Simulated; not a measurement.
# Honeycomb ZnS monolayer: how its atoms lie

Honeycomb ZnS monolayer; a = 3.870 Å in the plane. This is the relaxed structure, by PBE with D3(BJ) dispersion.

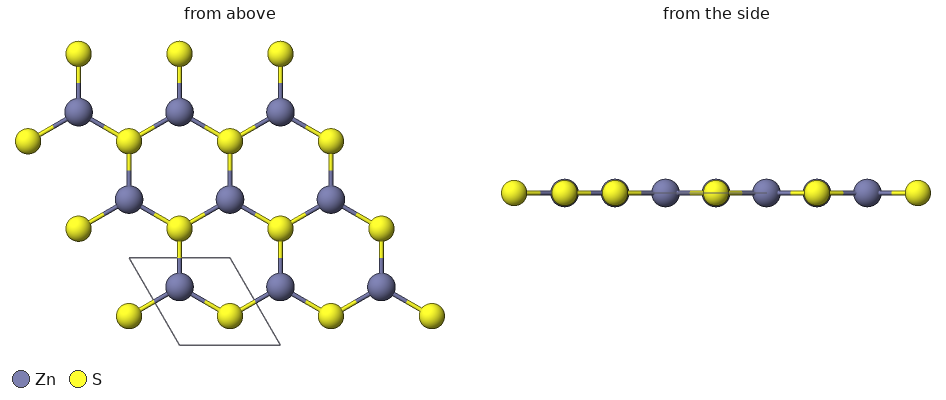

All atoms lie in one plane. Around each Zn lie three S, in a flat triangle, 2.23 Å away.

Cost of the run (cell relaxation, PBE-D3(BJ), ZnS, 2 atoms, k-mesh 12×12×1, cutoff 420 eV): 26 s of wall time on 2 threads of Arm Neoverse V1, shared host.
